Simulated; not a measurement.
# CsPbCl3 (model cell, started as cubic perovskite with Pb in the octahedra): following an unstable mode, part 3 of 3

Wanted: the energy along a soft mode of CsPbCl3 (model cell, started as cubic perovskite with Pb in the octahedra) and the structure at the end.

DFT PBEsol, scalar-relativistic, plane waves, PAW; PAW set soft_1.

So far. Step 5 (Energy along the mode, all amplitudes (two of the runs …): The lowest of the steps tried is the last one, at 0.6 Å, 10.3 meV/atom below the parent; the bottom of the well need not coincide with a step. Step 7 (The new phase in its own primitive cell): The largest force component left is 0.030 meV/Å and the pressure is -0.004 GPa, within the tolerances set. The cell now holds 34.41 Å³/atom. The relaxed cell has a = 7.775, c = 11.384 Å (conventional setting).

## (8) Modes of the new phase, k-mesh 6×6×6

A relaxed structure may still be a saddle point, so its zone-centre modes are computed. The response to a homogeneous field gives the Born charges and the dielectric tensor.

Contents of input.yaml:

```yaml
crystal:
  lattice:
    - [-3.8875140237, 3.8875140237, 5.6922219697]
    - [3.8875140237, -3.8875140237, 5.6922219697]
    - [3.8875140237, 3.8875140237, -5.6922219697]
  atoms:
    - { symbol: Cs, position: [0.75, 0.25, 0.5] }
    - { symbol: Cs, position: [0.25, 0.75, 0.5] }
    - { symbol: Pb, position: [0.0, 0.0, 0.0] }
    - { symbol: Pb, position: [0.5, 0.5, 0.0] }
    - { symbol: Cl, position: [0.8137468842, 0.3137468842, 0.1274937684] }
    - { symbol: Cl, position: [0.1862531158, 0.6862531158, 0.8725062316] }
    - { symbol: Cl, position: [0.25, 0.25, 0.0] }
    - { symbol: Cl, position: [0.75, 0.75, 0.0] }
    - { symbol: Cl, position: [0.3137468842, 0.1862531158, 0.5] }
    - { symbol: Cl, position: [0.6862531158, 0.8137468842, 0.5] }
kpoints:
  mp_grid: { grid: [6, 6, 6] }
hamiltonian:
  xc: pbesol
  pseudopotentials: { kind: paw, paw: { folder: soft_1 }, xc_functional: pbe }
scf:
  occupations: { method: fixed }
output:
  eigenvalues: true
phonons:
  method: dfpt
  dielectric: true
  rigid_motions: translations
```

The run is started by

```bash
$ dft run input.yaml --threads 4 --pin off --max-ram 16384MiB --backend cpu --events-out ev --progress --plain --runs-dir out
```

Numbers of over 12 decimals in the logs are rounded to 6 here.

What it wrote:

```text
[...]
Crystal: 10 atoms, lattice volume = 344.101 Å³
Basis set: ecut = 420 eV, 6695 PW (Γ), exchange–correlation on 108×108×108 points (8 copies of the dense FFT grid, shifted against one another)
Bands: 54, of which v1, the nominal top of the filled ones, is band 44 counted from 1 (43 counted from 0)
Symmetry: 16 space group operations
k-points: 112 of 216 (irreducible under 1 space group operation, time reversal used)
[...]
SCF iter   1: F=—  HF=-41068.563617 eV  |F-HF|=—  |Δ(HF+E_count)|=         —  Δρ=2.50e-2  dr2=5.12e0  ethr=3.10e-3  ⟨swp⟩=6.0  Hψ=22824  notcnv=0  defer=755
[...]
SCF iter  11: F=-41066.109794 eV  HF=-41066.109794 eV  |F-HF|=2.18e-11  |Δ(HF+E_count)|=  3.35e-10  Δρ=6.75e-8  dr2=1.65e-11  ethr=1.00e-12  ⟨swp⟩=21.4  Hψ=50995  notcnv=0
SCF 1 converged in 11 iterations: F = -41066.109794 eV  dr2 = 1.65e-11
[...]
NSCF: frozen V_eff on 4 k-points
DFPT response loops at Γ: preconditioner auto → Resta (q_TF=auto, 2.174 Å⁻¹)  ε∞=5.4 (no band partly filled); β = 1.00, the filter's whole step (`scf.mixing.beta` (0.50) is not read by the response loops at its default; to damp them type it under 1.00, their step now; it binds the ground state too); Broyden in place of MSR1
── the response to a field inside a basis, on 6×6×6 k-points: an SCF that follows is theirs, and a resumed run solves both again ──
Bands: 45, of which v1, the nominal top of the filled ones, is band 44 counted from 1 (43 counted from 0)
k-points: 28 of 216
[...]
Eigensolver: Dense (28 Hₖ)
SCF iter   1: F=—  HF=-41065.709979 eV  |F-HF|=—  |Δ(HF+E_count)|=         —  Δρ=4.30e-4  dr2=2.38e-4  ethr=1.00e-1
[...]
SCF iter   5: F=-41065.710107 eV  HF=-41065.710107 eV  |F-HF|=1.64e-8  |Δ(HF+E_count)|=   6.02e-7  Δρ=1.43e-6  dr2=1.66e-8  ethr=4.13e-10
SCF 1 converged in 5 iterations: F = -41065.710107 eV  dr2 = 1.66e-8
[...]
SCF converged after 11 iterations
Free energy (F): -41066.109794 eV
[...]
Internal energy: -41066.109794 eV  (E = F + TS)
E sigma→0 (E₀):  -41066.109794 eV
Fermi energy:    3.810947 eV
[...]
--- Band table (eV; the first three rows and the last of 112) ---
  k-point 0: bands = [... 40 lower, 1.8423, 1.8704, 1.8704, 3.8109, 5.8968, 6.1701, 6.1701, 7.6849, ... 6 higher]
  k-point 1: bands = [... 40 lower, 1.7781, 1.8795, 1.9610, 3.4880, 6.0131, 6.2452, 6.8754, 7.9571, ... 6 higher]
  k-point 2: bands = [... 40 lower, 1.7093, 1.8926, 2.0232, 3.1678, 6.2471, 6.4239, 7.5638, 8.0630, ... 6 higher]
  k-point 111: bands = [... 40 lower, 1.7306, 1.8083, 2.4949, 3.0978, 6.5646, 6.5646, 6.8109, 8.7580, ... 6 higher]
--- Phonons (Γ-DFPT): 8 representative perturbations + reference, on 112 of 216 k-points (Σ response iterations 26) ---
  k mesh reduced under 1 symmetry operation, with k and −k counted as one. Each operation leaves every solved perturbation unchanged. A smaller set is not considered because the run solves the response to a homogeneous field
  ASR residual: 3.989e-5 → 0.000e0 eV/Å²; symmetrization residual: 1.828e-5 eV/Å²
  ASR residual per site (eV/Å²): 3.99e-5 3.99e-5 2.86e-5 2.86e-5 2.93e-5 2.93e-5 1.78e-5 1.78e-5 2.93e-5 2.93e-5
  Γ frequencies (cm⁻¹): -17.39 -17.39 0.00 0.00 0.00 27.92 27.92 47.05 47.05 48.16 52.16 52.33 52.33 60.74 60.74 78.41 80.03 82.71 92.35 92.87 92.87 101.55 101.55 106.73 112.30 115.67 115.67 200.74 201.40 246.12
  ε∞ (high-frequency dielectric tensor):
        3.809290     0.000000    -0.000000
        0.000000     3.809290    -0.000000
       -0.000000    -0.000000     4.115301
  softest optical mode at Γ: -17.39 cm⁻¹; the repairs (sum rule, projections) moved no ω² at Γ by more than (2.12 cm⁻¹)²
  Born effective charges Z* (e; rows j = field, columns β = displacement):
    site 0:
         1.24753    0.00000    0.00000
        -0.00000    1.24753    0.00000
         0.00000   -0.00000    1.43286
    site 1:
         1.24753    0.00000   -0.00000
        -0.00000    1.24753   -0.00000
         0.00000    0.00000    1.43286
    site 2:
         3.75449    0.42285    0.00000
        -0.42285    3.75449    0.00000
         0.00000    0.00000    3.84696
    site 3:
         3.75449   -0.42285   -0.00000
         0.42285    3.75449    0.00000
        -0.00000   -0.00000    3.84696
    site 4:
        -2.12081    1.32586    0.00000
         1.32586   -2.12081    0.00000
        -0.00000   -0.00000   -0.78157
    site 5:
        -2.12081    1.32586    0.00000
         1.32586   -2.12081    0.00000
        -0.00000   -0.00000   -0.78157
    site 6:
        -0.76040    0.00000   -0.00000
        -0.00000   -0.76040   -0.00000
        -0.00000   -0.00000   -3.71668
    site 7:
        -0.76040    0.00000   -0.00000
        -0.00000   -0.76040   -0.00000
         0.00000    0.00000   -3.71668
    site 8:
        -2.12081   -1.32586   -0.00000
        -1.32586   -2.12081   -0.00000
        -0.00000    0.00000   -0.78157
    site 9:
        -2.12081   -1.32586    0.00000
        -1.32586   -2.12081   -0.00000
        -0.00000   -0.00000   -0.78157
  Z* charge neutrality: 2.793e-2 e pre-enforcement
  solved inside a basis spanned on kpoints, on 6×6×6 k-points, its susceptibility summed on 10×10×12: ε∞ is read to err by 1.0e-2, Z* by 2.2e-2 e (field_mesh: kpoints solves on kpoints); Z* is corrected for what the basis lacks
  optical modes at Γ without the LO–TO term, one row a degenerate level:
      ω (cm⁻¹)  modes    IR ((D/Å)²/amu)
        -17.39      2             0.0000
         27.92      2             1.4721
         47.05      2             0.0000
         48.16      1             0.0005
         52.16      1             0.0000
         52.33      2             0.3685
         60.74      2             2.6679
[...]
optical modes at Γ + LO–TO along q̂ = [1.0000, 0.0000, 0.0000]:
      ω (cm⁻¹)  modes    IR ((D/Å)²/amu)
[...]
optical modes at Γ + LO–TO along q̂ = [0.0000, 1.0000, 0.0000]:
      ω (cm⁻¹)  modes    IR ((D/Å)²/amu)
[...]
optical modes at Γ + LO–TO along q̂ = [0.0000, 0.0000, 1.0000]:
      ω (cm⁻¹)  modes    IR ((D/Å)²/amu)
[...]
78.41      1             0.0000
         80.03      1             0.0000
         85.98      1             0.0476
         92.35      1             0.0000
         92.87      2             0.0000
        101.55      2             0.1197
        106.73      1             0.0000
        115.67      2            36.8852
        200.74      1             0.0000
        201.40      1             0.0000
        218.11      1            23.5308
        246.12      1             0.0000
```

It took 19 min on 4 threads of Arm Neoverse V1, shared host; peak memory 8.1 GiB; 73 min of CPU time.

Numbers from this step:

| Quantity | Value |
| --- | --- |
| sum-rule residual before enforcement | 3.99e-5 eV/Å² |
| miss of the charge sum rule | 0.02793 e |
| estimated error of the dielectric tensor | 0.01017 |
| estimated error of the Born charges | 0.02249 e |
| point group | 4/mmm |
| highest optical mode at the zone centre (no LO-TO term) | 246.1 cm⁻¹ |
| lowest optical zone-centre mode | -17.39 cm⁻¹ |
| mean high-frequency dielectric constant | 3.911 |
| largest Born charge (third of the trace) | 3.785 e |
| top of the zone-centre spectrum with the field | 246.1 cm⁻¹ |

Without the LO-TO term. Patterns of degenerate modes are one choice out of their space. Modes at Γ, with each element's share of the kinetic energy (negative means imaginary):

```csv
mode,frequency (cm⁻¹),symmetry,Cs %,Pb %,Cl %
1,-17.4,Eg,41,0,59
2,-17.4,Eg,41,0,59
3,0.0,acoustic,30,46,24
4,0.0,acoustic,30,46,24
5,0.0,acoustic,30,46,24
6,27.9,Eu,56,13,31
7,27.9,Eu,56,13,31
8,47.0,Eg,59,0,41
9,47.0,Eg,59,0,41
10,48.2,A2u,52,39,9
11,52.2,B2g,99,0,1
12,52.3,Eu,12,19,69
13,52.3,Eu,12,19,69
14,60.7,Eu,3,34,63
15,60.7,Eu,3,34,63
16,78.4,B1u,0,0,100
17,80.0,A1g,0,0,100
18,82.7,A2u,18,3,79
19,92.3,A1u,0,100,0
20,92.9,Eg,0,0,100
21,92.9,Eg,0,0,100
22,101.5,Eu,0,70,30
23,101.5,Eu,0,70,30
24,106.7,B2g,1,0,99
25,112.3,A2u,0,12,88
26,115.7,Eu,0,17,83
27,115.7,Eu,0,17,83
28,200.7,A2g,0,0,100
29,201.4,B1g,0,0,100
30,246.1,A2g,0,0,100
```

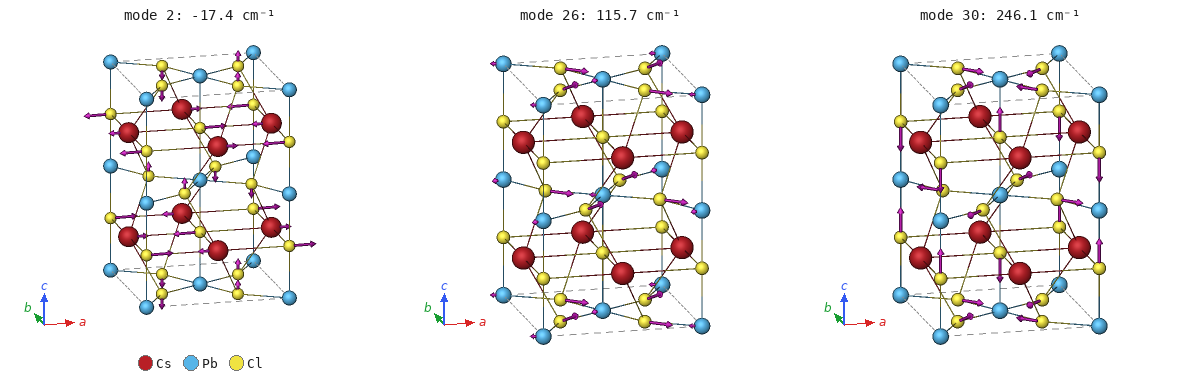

Displacement patterns of modes 2, 26 and 30 at Γ; arrows are exaggerated. Some periodic images of atoms are drawn too.

Optical modes at the zone centre, without and with the macroscopic field of the longitudinal modes; each column is sorted by frequency, so a row need not hold one and the same mode. Modes with and without the field, by row:

```csv
rank among optical modes,no field (cm⁻¹),"q along (1, 0, 0) (cm⁻¹)","q along (0, 0, 1) (cm⁻¹)"
1,-17.4,-17.4,-17.4
2,-17.4,-17.4,-17.4
3,27.9,27.9,27.9
4,27.9,32.4,27.9
5,47,47,47
6,47,47,47
7,48.2,48.2,48.2
8,52.2,52.2,52.2
9,52.3,52.3,52.3
10,52.3,52.8,52.3
11,60.7,60.7,60.7
12,60.7,65.3,60.7
13,78.4,78.4,78.4
14,80,80,80
15,82.7,82.7,86
16,92.3,92.3,92.3
17,92.9,92.9,92.9
18,92.9,92.9,92.9
19,101.5,101.5,101.5
20,101.5,101.6,101.5
21,106.7,106.7,106.7
22,112.3,112.3,115.7
23,115.7,115.7,115.7
24,115.7,200.7,200.7
25,200.7,201.4,201.4
26,201.4,215.1,218.1
27,246.1,246.1,246.1
```

Born charge (rows field, columns displacement) (e), principal values of the symmetric part by kind of site:

```csv
atom,atoms with these values,low,middle,high,mean
Cs1,2,1.25,1.25,1.43,1.31
Pb3,2,3.75,3.75,3.85,3.79
Cl5,4,-3.45,-0.79,-0.78,-1.67
Cl7,2,-3.72,-0.76,-0.76,-1.75
```

In full for Cl7:

```
-0.76  0.00  0.00
 0.00 -0.76  0.00
 0.00  0.00 -3.72
```

High-frequency dielectric tensor:

```
3.81 0.00 0.00
0.00 3.81 0.00
0.00 0.00 4.12
```

Transverse modes; imaginary modes are left out. Lines of the infrared spectrum (strongest = 100):

```csv
position (cm⁻¹),lines merged,relative intensity
28,1,4.0
47,1,0.0
48,1,0.0
52,2,1.0
61,1,7.2
78,1,0.0
80,1,0.0
83,1,7.0
92,1,0.0
93,1,0.0
102,1,0.3
107,1,0.0
112,1,57
116,1,100
201,2,0.0
246,1,0.0
```

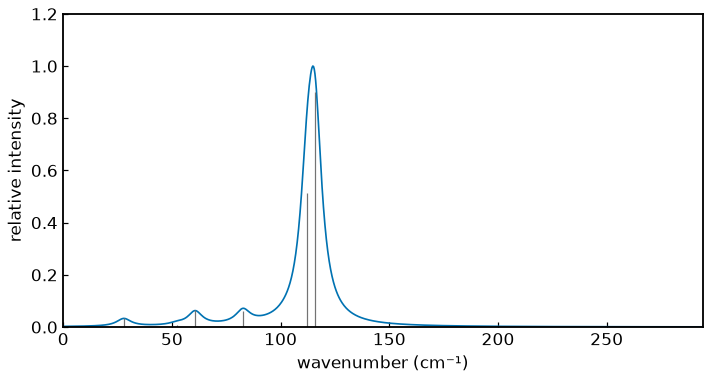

The infrared spectrum, broadened with Lorentzians of width 8 cm⁻¹; bars mark the lines.

Before it was imposed, the acoustic sum rule was missed by 4.0e-5 eV/Å² and the charge sum rule by 0.028 e. Small misses are needed for a sound result but don't prove that mesh and cutoff are converged. The lowest optical mode is imaginary, 17.4i cm⁻¹, so the energy falls along it.

## (9) Results

| Quantity | Value |
| --- | --- |
| unstable mode of the parent | q = (-0.5, -0.5, -0.5), 48i cm⁻¹ |
| depth at the lowest point sampled | 10.3 meV/atom |
| largest atomic shift at that point | 0.6 Å |
| space group reached (within 0.01 Å) | I4/mcm |
| energy gained over the parent (first relaxation, on the mesh of the frozen mode) | 14.5 meV/atom |
| volume per atom, phase reached | 34.4 Å³ |
| gap on the k-mesh, phase reached | 2.09 eV |
| lowest optical zone-centre mode, phase reached | -17.4 cm⁻¹ |
| highest optical mode at the zone centre (no LO-TO term), phase reached | 246 cm⁻¹ |

In words: Along this mode the structure falls into I4/mcm, 14.5 meV/atom below the parent. At the parent's cell the well is 10.32 meV/atom deep on the steps tried, with its lowest point at a shift of 0.6 Å. That is the last step tried, so the steps alone don't bracket the bottom of the well. Relaxing atoms and cell changes the gain by +4.19 meV/atom against the lowest step (energies at zero smearing). The new phase still has an imaginary mode at the zone centre of its cell, so it is a saddle point on the way to a lower structure. Of the 4 patterns followed to their end from this parent, this one reaches the lowest energy. Another end point lies within 1 meV/atom; how such a difference moves with mesh and cutoff was not tested. Each path keeps the symmetry of its pattern, so a lower phase may lie along a pattern not tried. Spin-orbit coupling is left out, which can matter for the heavy elements here. The PAW files were made for PBE and serve the other functionals too. The starting cell was built on a prototype and not taken from a measurement, so the phase need not exist.

[Logs are printed without paths, hosts, clocks, repeated set-up lines and the standing remarks that a program may print on its own settings, such as how far it seeks lower states.]

[Hosts, paths, dates, database ids (printed as entryN), source tags and the programs' standing remarks are cut or masked in the printed files.]
